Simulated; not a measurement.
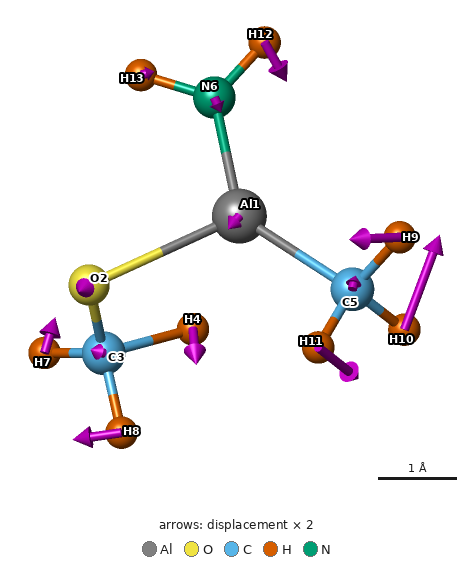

A constrained relaxation of C₂H₈AlNO. The starting structure is drawn; purple arrows show the displacements, 2 times their true length. The two geometries are superimposed by the best rigid fit.

A ball-and-stick model, seen at a tilt.

The reaction that was planned forms Al1–H4 and breaks Al1–O2, C3–H4 (atoms numbered from 1 in input order).

Theory: RKS PBE0-D4/def2-SVP. Set-up: held fixed: the distance between atoms 1 (Al) and 4 (H), the distance between atoms 1 (Al) and 2 (O), the distance between atoms 3 (C) and 4 (H), counting from 1; force threshold 0.04 eV/Å; at most 150 steps.

What did the optimiser do to the structure, and how much energy did it gain?

After 12 accepted moves (16 points after the start) the energy has fallen by 3.29 kcal/mol. The largest force component left free by the constraints goes from 0.75 to 0.024 eV/Å. The line search rejected the trial steps at points 3, 8, 13, 15 of the run, counted from 0. The forces were under the threshold at step 4 (counted from 0), but the run went on from there. The atom that moves furthest after the best rigid fit is H10 (0.65 Å). By element the largest moves are H 0.65 Å, O 0.17 Å, Al 0.12 Å, C 0.11 Å, N 0.11 Å. Some distances before and after: Al1–C5 1.981 → 1.934 Å, C3–H7 1.096 → 1.112 Å, O2–C3 1.321 → 1.337 Å, C5–H10 1.092 → 1.103 Å. Among the angles between lasting bonds that change: C5–Al1–N6 140.5° → 131.1°, O2–Al1–C5 111.1° → 116.2°, O2–C3–H4 110.5° → 115.2°. Among other motions, groups turn about Al1–C5 by about 35°.

The PBE0-D4/def2-SVP run behind this (13 atoms in its input) needed 31 s (wall time) on 8 threads of virtual AMD Turin. The command was `dft run in.yaml --threads 8 --pin off --events-out ev --progress --plain --max-ram 19148MiB`. The host was shared, and the program was a development build.
